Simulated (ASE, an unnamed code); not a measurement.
# Structural relaxation of antifluorite-type Na2S, size series (192 atoms), part 2 of 2

How does antifluorite-type Na2S, size series (192 atoms) relax, and what do bonds, charges and levels look like afterwards?

unnamed code; Kohn-Sham DFT, PBEsol, PAW (set soft_2), plane waves.

The cell: 64 S and 128 Na. Sampling is at Γ alone, for a cell whose shortest periodic width is 13 Å.

So far. Step 3 (Relaxation): The relaxation changed the energy by -3.66 meV/atom, and atoms moved by 0.05 Å r.m.s., 0.12 Å at most.

### 5. Single point at the relaxed geometry

The electronic structure is read at the final geometry, in a run of its own.

File input.yaml:

```yaml
crystal:
  lattice:
    - [13.08, 0.0, 0.0]
    - [0.0, 13.08, 0.0]
    - [0.0, 0.0, 26.16]
  atoms:
    - { symbol: S, position: [0.00021, 0.00023, 7.0e-05] }
    - { symbol: Na, position: [0.12526, 0.12527, 0.06255] }
    - { symbol: Na, position: [0.37525, 0.37528, 0.18751] }
    - { symbol: S, position: [0.00033, 0.25024, 0.12502] }
    - { symbol: Na, position: [0.12532, 0.37535, 0.18747] }
    - { symbol: Na, position: [0.37526, 0.12523, 0.06258] }
    - { symbol: S, position: [0.25026, 0.00029, 0.12507] }
    - { symbol: Na, position: [0.37519, 0.1253, 0.18752] }
    - { symbol: Na, position: [0.12524, 0.3753, 0.0625] }
    - { symbol: S, position: [0.25023, 0.25031, 4.0e-05] }
    - { symbol: Na, position: [0.37535, 0.37516, 0.06251] }
    - { symbol: Na, position: [0.12522, 0.1253, 0.18757] }
    - { symbol: S, position: [0.00021, 0.00036, 0.25004] }
    - { symbol: Na, position: [0.1251, 0.12539, 0.31258] }
    - { symbol: Na, position: [0.37491, 0.37553, 0.4375] }
    - { symbol: S, position: [6.0e-05, 0.25042, 0.37504] }
    - { symbol: Na, position: [0.12502, 0.37563, 0.43747] }
    - { symbol: Na, position: [0.37511, 0.12553, 0.31253] }
    - { symbol: S, position: [0.25003, 0.00052, 0.37509] }
    - { symbol: Na, position: [0.37494, 0.12551, 0.43758] }
    - { symbol: Na, position: [0.12507, 0.37532, 0.31246] }
    - { symbol: S, position: [0.25014, 0.25041, 0.25002] }
    - { symbol: Na, position: [0.37509, 0.37557, 0.31248] }
    - { symbol: Na, position: [0.12494, 0.1256, 0.43762] }
    - { symbol: S, position: [0.99992, 0.00047, 0.5001] }
    - { symbol: Na, position: [0.12504, 0.12539, 0.56262] }
    - { symbol: Na, position: [0.37488, 0.37531, 0.6875] }
    - { symbol: S, position: [0.99996, 0.25026, 0.62512] }
    - { symbol: Na, position: [0.12498, 0.37519, 0.68754] }
    - { symbol: Na, position: [0.37493, 0.12555, 0.56257] }
    - { symbol: S, position: [0.24992, 0.00041, 0.62511] }
    - { symbol: Na, position: [0.37492, 0.1253, 0.68763] }
    [... 154 atom lines left out ...]
    - { symbol: S, position: [0.75017, 0.50016, 0.875] }
    - { symbol: Na, position: [0.87519, 0.62527, 0.93747] }
    - { symbol: Na, position: [0.62502, 0.87509, 0.81249] }
    - { symbol: S, position: [0.74996, 0.75012, 0.75001] }
    - { symbol: Na, position: [0.87491, 0.87507, 0.8125] }
    - { symbol: Na, position: [0.62526, 0.62515, 0.93749] }
kpoints:
  mp_grid: { grid: [1, 1, 1] }
hamiltonian:
  xc: pbesol
scf:
  occupations: { method: fixed }
output:
  forces: true
  stress: true
  populations: true
  dos:
    method: { smearing: { sigma: 0.15 } }
    de: 0.1
    projected: { site_lists: { Na: [Na], S: [S] } }
  eigenvalues: true
  write_density: true
  write_potential: true
  volumetric_format: npy
  elf: true
```

Command:

```sh
> dft run input.yaml --threads 8 --pin off --max-ram 15872MiB --backend cpu --events-out ev --progress --plain --runs-dir out
```

Numbers of over 12 decimals in the logs are rounded to 6 here.

What it wrote:

```text
[...]
Crystal: 192 atoms, lattice volume = 4475.620 Å³
Basis set: ecut = 420 eV, 87423 PW (Γ), exchange–correlation on 180×180×360 points (8 copies of the dense FFT grid, shifted against one another)
Bands: 960, of which v1, the nominal top of the filled ones, is band 768 counted from 1 (767 counted from 0)
Symmetry: 1 space group operations
[...]
k-points: 1
[...]
SCF iter   1: F=—  HF=-245750.326846 eV  |F-HF|=—  |Δ(HF+E_count)|=         —  Δρ=3.86e-3  dr2=1.13e0  ethr=1.77e-3  ⟨swp⟩=4.0  Hψ=2795  notcnv=0  defer=186
[...]
SCF iter   8: F=-245749.868251 eV  HF=-245749.868251 eV  |F-HF|=1.96e-8  |Δ(HF+E_count)|=   2.37e-7  Δρ=6.14e-7  dr2=2.78e-8  ethr=6.51e-12  ⟨swp⟩=23.0  Hψ=8981  notcnv=0
SCF 1 converged in 8 iterations: F = -245749.868251 eV  dr2 = 2.78e-8
[...]
SCF converged after 8 iterations
Free energy (F): -245749.868251 eV
[...]
Internal energy: -245749.868251 eV  (E = F + TS)
E sigma→0 (E₀):  -245749.868251 eV
Fermi energy:    1.960586 eV
[...]
--- Forces (eV/Å), atoms counted from 1 ---
  atom   1  S     -0.00069393     0.00050071     0.00011686
  atom   2  Na     0.00047618    -0.00023424    -0.00013492
  atom   3  Na     0.00121803     0.00076280    -0.00064233
  atom   4  S     -0.00260276     0.00118472     0.00115400
  atom   5  Na    -0.00172524    -0.00117806     0.00093130
  atom   6  Na    -0.00070401    -0.00013328    -0.00217400
  atom   7  S     -0.00045876    -0.00009457     0.00054667
  atom   8  Na     0.00068576     0.00152547     0.00065447
  atom   9  Na     0.00192183     0.00033687     0.00021036
  atom  10  S      0.00050069    -0.00111037     0.00123104
  atom  11  Na    -0.00164510     0.00288634    -0.00004732
  atom  12  Na     0.00008162     0.00021531    -0.00111304
  atom  13  S      0.00004020    -0.00150987     0.00255265
  atom  14  Na     0.00006605     0.00046708    -0.00097576
[...]
atom 191  Na     0.00160843     0.00164222     0.00170479
  atom 192  Na    -0.00145331     0.00067233     0.00024217
  max |Σ_I F_I| component: 8.28e-7 eV/Å
--- Stress (GPa, compression-positive) ---
       -0.487863       0.000092       0.000024
        0.000092      -0.487868      -0.000038
        0.000024      -0.000038      -0.520084
  P = ⅓ Tr σ = -0.4986 GPa (-4.986 kbar)
--- Band table (eV) ---
[...]
--- Löwdin populations: 192 sites ---
  site symbol       q [e]
     0      S      7.1620
     1     Na      8.3723
     2     Na      8.3723
[...]
191     Na      8.3722
  spilling = 0.003895 (of n_electrons = 1536.000000)
```

Elapsed: 1.9 min, on 8 threads of Arm Neoverse V2, shared host; peak memory 8.4 GiB; 15 min of CPU time.

Read from the output:

* free energy: -245749.8683 eV
* free energy per atom: -1279.9472 eV/atom
* SCF cycles: 8
* pressure: -0.4986 GPa
* r.m.s. force component: 0.00138 eV/Å
* longest force: 0.00465 eV/Å
* Fermi energy: 1.961 eV
* gap (highest filled to lowest empty level): 2.37 eV
* spilling of the projection: 0.003895

Löwdin charges by element (they lack the spilled electrons, 0.031 e an atom on average):

| element | coordination | atoms | mean charge (e) | spread | least | most |
| --- | --- | --- | --- | --- | --- | --- |
| Na | all | 128 | 0.628 | 0 | 0.628 | 0.628 |
| S | all | 64 | -1.16 | 0 | -1.16 | -1.16 |

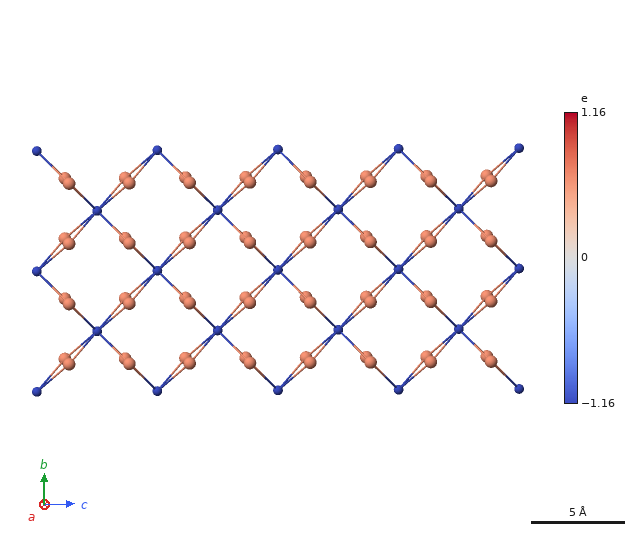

Atoms coloured by Löwdin charge. Drawn is a slice 4 Å thick, seen along the normal of the bc plane.

Density of states as counts of states in windows of 1 eV (from the Fermi level), total and the larger projections:

| from (eV) | to (eV) | total | S p | Na s | S s |
| --- | --- | --- | --- | --- | --- |
| -18 | -11 | 0.0 | 0.0 | 0.0 | 0.0 |
| -11 | -10 | 31.0 | 0.0 | 5.0 | 25.9 |
| -10 | -9 | 97.0 | 0.0 | 8.5 | 88.0 |
| -9 | -2 | 0.0 | 0.0 | 0.0 | 0.0 |
| -2 | -1 | 128.3 | 98.6 | 26.7 | 1.7 |
| -1 | 0 | 248.7 | 235.6 | 7.6 | 0.4 |
| 0 | 1 | 7.0 | 6.9 | 0.0 | 0.0 |
| 1 | 2 | 0.0 | 0.0 | 0.0 | 0.0 |
| 2 | 3 | 4.4 | 0.4 | 2.9 | 1.1 |
| 3 | 4 | 22.2 | 2.4 | 6.8 | 1.7 |
| 4 | 5 | 77.9 | 8.1 | 32.8 | 5.3 |

With fixed occupations the program's Fermi level is the highest filled level; weight inside the gap is the broadening of levels at its edges.

Between -26 and -18 eV lie 768 more states.

The stored curve holds about 1280 of the 1536 electrons; the rest, give or take the few that broadening carries across the Fermi level, lie in deeper levels below its range.

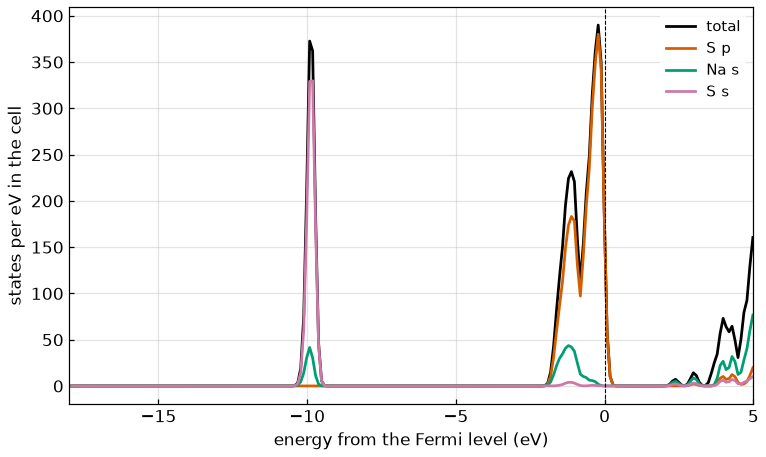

Total and projected density of states, with the broadening of the input.

The levels nearest the highest filled one (over half full), pooled over k-points and spins:

| level less the highest filled one (eV) | occupation |
| --- | --- |
| -0.076 | 2 |
| -0.0759 | 2 |
| -0.0759 | 2 |
| -0.0014 | 2 |
| 0 | 2 |
| 0 | 2 |
| 2.37 | 0 |
| 3.00 | 0 |
| 3.00 | 0 |
| 3.69 | 0 |
| 3.69 | 0 |
| 3.69 | 0 |

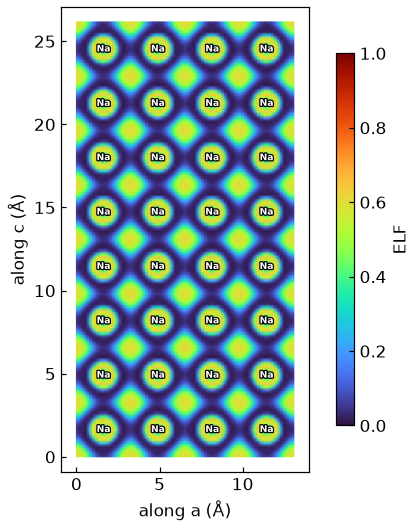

ELF in the ac plane at fractional y = 0.125, with atoms of Na within 0.2 Å of it. It is the smooth field of the valence electrons, not physical close to the nuclei.

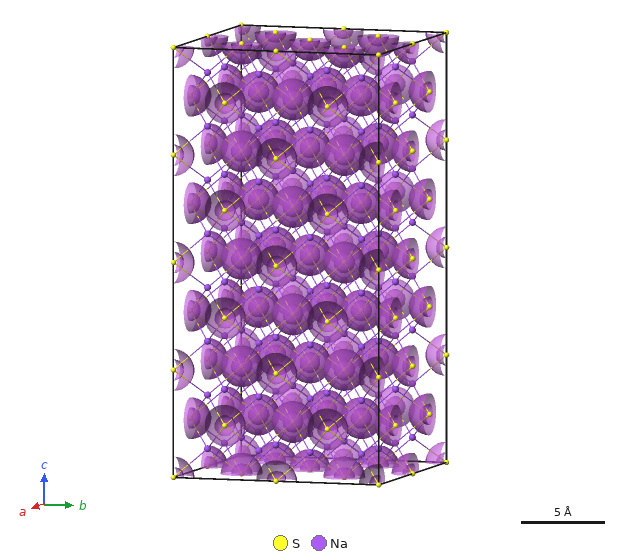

Surface of ELF = 0.79.

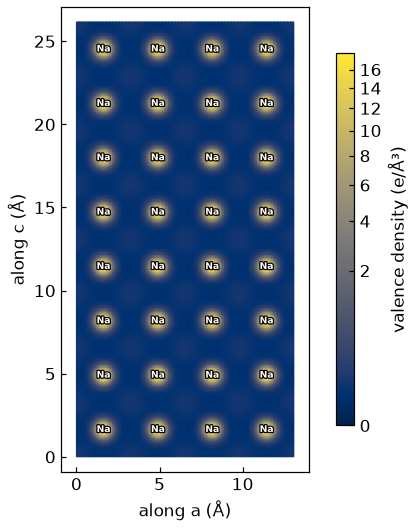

Valence density in the ac plane at fractional y = 0.125, with atoms of Na within 0.2 Å of it. It is the smooth field of the valence electrons, not physical close to the nuclei. The colour scale is stretched toward low values.

Mean Löwdin charges: Na +0.63, S -1.16 e (they miss 0.39 % of the electrons, so they add up to more than the cell's charge). The largest share in the top eV of filled states is S p (97 % of the projected weight), and in the lowest eV of empty states Na s (65 % of the projected weight).

The surroundings of Na137, picked at random, nearest first, numbered as they follow in the input and with coordinates relative to it.

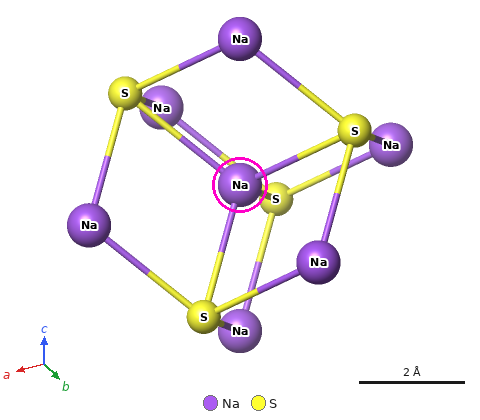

The atoms of the table, within 3.3 Å (arrows a, b, c point along x, y, z); some may hide others; the central atom is ringed.

| atom | x | y | z | distance (Å) | bonds | Löwdin charge (e) |
| --- | --- | --- | --- | --- | --- | --- |
| Na137 | 0.00 | 0.00 | 0.00 | 0.00 | 4 | 0.63 |
| S106 | 1.63 | -1.63 | 1.63 | 2.83 | 8 | -1.16 |
| S136 | -1.64 | -1.63 | -1.63 | 2.83 | 8 | -1.16 |
| S145 | -1.63 | 1.64 | 1.63 | 2.83 | 8 | -1.16 |
| S187 | 1.63 | 1.64 | -1.64 | 2.83 | 8 | -1.16 |
| Na135 | 3.27 | 0.00 | 0.00 | 3.27 | 4 | 0.63 |
| Na144 | 0.00 | -3.27 | 0.00 | 3.27 | 4 | 0.63 |
| Na105 | 0.00 | 0.00 | 3.27 | 3.27 | 4 | 0.63 |
| Na192 | 0.00 | 3.27 | 0.00 | 3.27 | 4 | 0.63 |
| Na39 | -3.27 | 0.00 | 0.00 | 3.27 | 4 | 0.63 |
| Na141 | 0.00 | 0.00 | -3.27 | 3.27 | 4 | 0.63 |

The column of bonds counts only the pairs Na-S within 3.23 Å; other neighbours, such as metal atoms beside each other in a compound, aren't counted, and periodic images can show an atom twice.

### 6. Summary of results

| Quantity | Value |
| --- | --- |
| energy change in the relaxation | -3.657 meV/atom |
| r.m.s. displacement | 0.05 Å |
| largest displacement | 0.118 Å |
| free energy per atom | -1279.9472 eV/atom |
| density | 1.853 g/cm³ |
| pressure | -0.4986 GPa |
| r.m.s. force component | 0.00138 eV/Å |
| gap (highest filled to lowest empty level) | 2.37 eV |
| wall time of the 3 DFT runs | 5.9 min |

**Reading.** Relaxation lowers the energy by 3.66 meV/atom and moves atoms by 0.05 Å r.m.s.; the r.m.s. force component goes from 0.096 to 0.0014 eV/Å, the pressure goes from -0.44 to -0.50 GPa, and the gap from 2.33 to 2.37 eV. By the final cutoffs no bond was broken or made. The r.m.s. move is of the size of the random displacements put into the start (0.052 Å r.m.s. in three dimensions). From the first step to the last the energy fell by 0.702 eV, and the largest move was 0.12 Å (Na38). The Na-S bonds go from 2.833 Å (spread 0.041) to 2.832 Å (spread 0.001). With the cutoffs above, all Na atoms have 4 and all S atoms have 8 bonded neighbours. The highest filled and lowest empty levels differ by 2.37 eV at Γ alone; the mesh holds the band edges only if they fold onto it, so the gap at this level can be narrower or closed, while semilocal functionals tend to narrow gaps against experiment.

[Logs are printed without paths, hosts, clocks, repeated set-up lines and the standing remarks that a program may print on its own settings, such as how far it seeks lower states.]

[Hosts, paths, dates, database ids (printed as entryN), source tags and the programs' standing remarks are cut or masked in the printed files.]
